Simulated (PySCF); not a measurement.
**NMR shielding calculation, with input and output: C5H7ClFN**

C5H7ClFN, computed with GIAO KT2/pcSseg-1 NMR shielding, non-relativistic, IEF-PCM dichloromethane (PySCF 2.14.0).

The geometry comes from this level: GFN2-xTB. Figures and captions count atoms from 1; the log counts them from 0 in places.

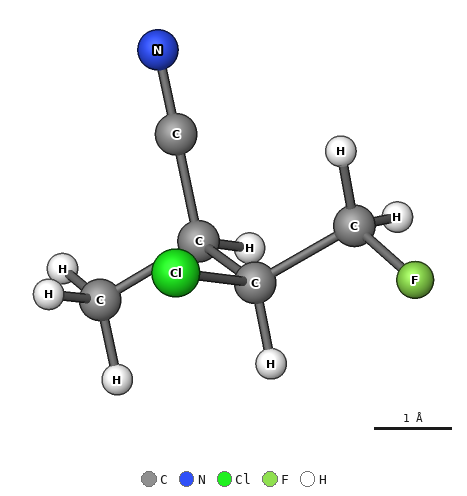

The input geometry (ball-and-stick view, seen at a tilt). Bond lengths as drawn: C–C 1.45 to 1.54 Å, C–Cl 1.80 Å, C–F 1.37 Å, C–H 1.09 to 1.10 Å and C–N 1.14 Å.

**The input**
```
{"job": {"xc": "KT2", "basis": "pcSseg-1", "solvent": "dichloromethane", "kind": "nmr", "pop": false}, "charge": 0, "multiplicity": 1}
C     -1.963965    -0.027979    -0.097104
C     -0.505846     0.388570    -0.312975
C     -0.220630     1.588429     0.446764
N     -0.005534     2.540666     1.039135
C      0.479770    -0.725151     0.068644
Cl     0.284984    -1.151072     1.803117
C      1.925500    -0.314067    -0.186772
F      2.739844    -1.412328    -0.181538
H     -2.630029     0.783052    -0.381581
H     -2.192793    -0.901275    -0.703177
H     -2.136730    -0.270261     0.948166
H     -0.352354     0.625936    -1.374248
H      0.254802    -1.633534    -0.496904
H      2.027241     0.145461    -1.177416
H      2.291326     0.371542     0.583978
```

The first line tells a small driver script what to run in PySCF; the rest is the geometry in Å.

Machine: 1 CPU thread, shared host.

Launch command:
```bash
OMP_NUM_THREADS=1 python <driver script> task.json out
```

**Log**
```
coarse grid: 13544 points
cycle   1  E = -818.3363805142  dE =  8.164e-01  |g| = 7.545e-01  |ddm| = 3.482e+00
cycle   2  E = -818.0133492746  dE =  3.230e-01  |g| = 1.481e+00  |ddm| = 2.117e+00
cycle   3  E = -818.4147090240  dE = -4.014e-01  |g| = 3.382e-01  |ddm| = 1.569e+00
cycle   4  E = -818.4400875840  dE = -2.538e-02  |g| = 9.650e-02  |ddm| = 2.897e-01
cycle   5  E = -818.4417892828  dE = -1.702e-03  |g| = 3.004e-02  |ddm| = 8.991e-02
cycle   6  E = -818.4419667844  dE = -1.775e-04  |g| = 7.610e-03  |ddm| = 2.904e-02
cycle   7  E = -818.4419796102  dE = -1.283e-05  |g| = 2.126e-03  |ddm| = 8.457e-03
cycle   8  E = -818.4419806934  dE = -1.083e-06  |g| = 5.020e-04  |ddm| = 2.361e-03
final grid: 127992 points
cycle   9  E = -818.4878496520  dE = -2.523e-04  |g| = 3.148e-02  |ddm| = 6.738e-02
cycle  10  E = -818.4875103993  dE =  3.393e-04  |g| = 5.222e-02  |ddm| = 6.704e-02
cycle  11  E = -818.4880045402  dE = -4.941e-04  |g| = 5.582e-03  |ddm| = 4.709e-02
cycle  12  E = -818.4880092777  dE = -4.738e-06  |g| = 2.531e-03  |ddm| = 6.588e-03
cycle  13  E = -818.4880104874  dE = -1.210e-06  |g| = 1.040e-03  |ddm| = 2.317e-03
cycle  14  E = -818.4880107404  dE = -2.530e-07  |g| = 1.035e-04  |ddm| = 8.160e-04
cycle  15  E = -818.4880107428  dE = -2.356e-09  |g| = 3.548e-05  |ddm| = 1.125e-04
cycle  16  E = -818.4880107430  dE = -2.717e-10  |g| = 9.785e-06  |ddm| = 4.146e-05
```

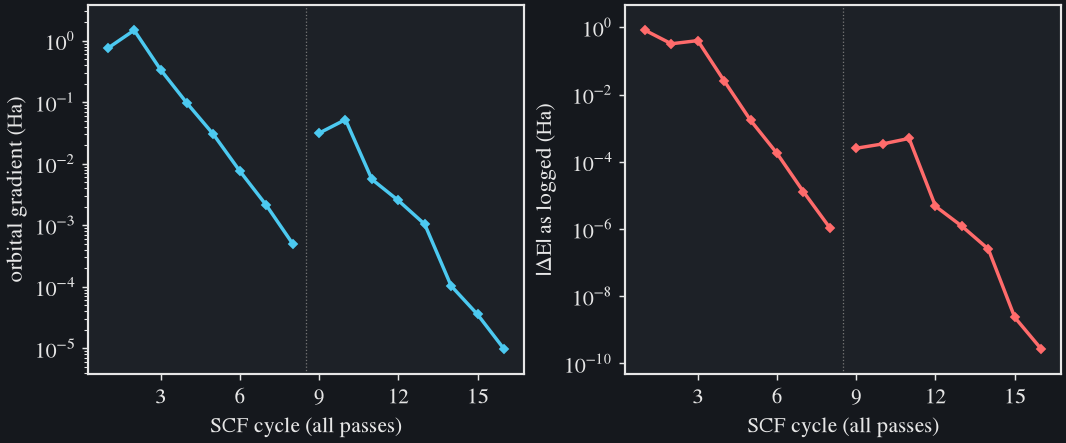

Convergence of the self-consistent field: orbital gradient and size of the energy change against the SCF cycle. The dotted line marks the change from a coarse to the final integration grid. The first 8 cycles use a coarse grid, the final grid takes over at cycle 9, and the field converges after 16 cycles in all.

```
converged SCF energy = -818.4880107430

GIAO shielding tensors (ppm)
atom      isotropic    diamagn.    paramagn.     s11        s22        s33       span
  0 C      166.134     245.157     -79.024    148.999    161.235    188.167     39.168
  1 C      153.559     250.331     -96.772    144.559    152.148    163.970     19.411
  2 C       69.757     261.452    -191.695    -44.386    -36.959    290.615    335.002
  3 N       -2.240     343.415    -345.655   -159.893   -141.298    294.472    454.365
  4 C      112.209     249.339    -137.130     85.695    121.790    129.144     43.449
  5 Cl     809.404    1150.028    -340.624    623.351    739.070   1065.791    442.440
  6 C       91.492     244.413    -152.921     63.322     79.356    131.798     68.476
  7 F      402.186     469.768     -67.582    370.099    389.057    447.402     77.303
  8 H       29.947      27.418       2.528     25.390     27.524     36.926     11.536
  9 H       30.318      28.575       1.743     25.785     27.492     37.676     11.891
 10 H       29.573      29.096       0.477     24.742     30.788     33.189      8.448
 11 H       28.304      30.229      -1.925     24.904     25.946     34.061      9.157
 12 H       27.167      30.843      -3.676     23.864     25.153     32.483      8.619
 13 H       26.224      28.812      -2.588     21.240     28.363     29.068      7.828
 14 H       26.395      29.160      -2.765     21.970     28.030     29.185      7.215
```

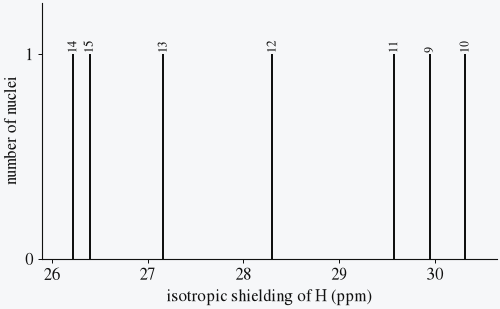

Isotropic shieldings of the hydrogen nuclei in this fixed geometry, labelled by atom number; shielding grows to the right, so chemical shift grows to the left. The least shielded is H14 (26.2 ppm), the most shielded H10 (30.3 ppm).

**Key numbers**

| quantity | value |
| --- | --- |
| outcome | converged |
| total energy | −818.488011 hartree |
| HOMO | −7.48 eV |
| LUMO | −0.79 eV |
| dipole moment | 5.23 D |
| isotropic shielding, C | 69.8 to 166.1 ppm |
| isotropic shielding, N | −2.2 ppm |
| isotropic shielding, Cl | 809.4 ppm |
| isotropic shielding, F | 402.2 ppm |
| isotropic shielding, H | 26.2 to 30.3 ppm |
| wall time | 19 s |
| peak memory | 0.75 GiB |

Hardware: one thread of Arm Neoverse V2. The machine was shared with other jobs.
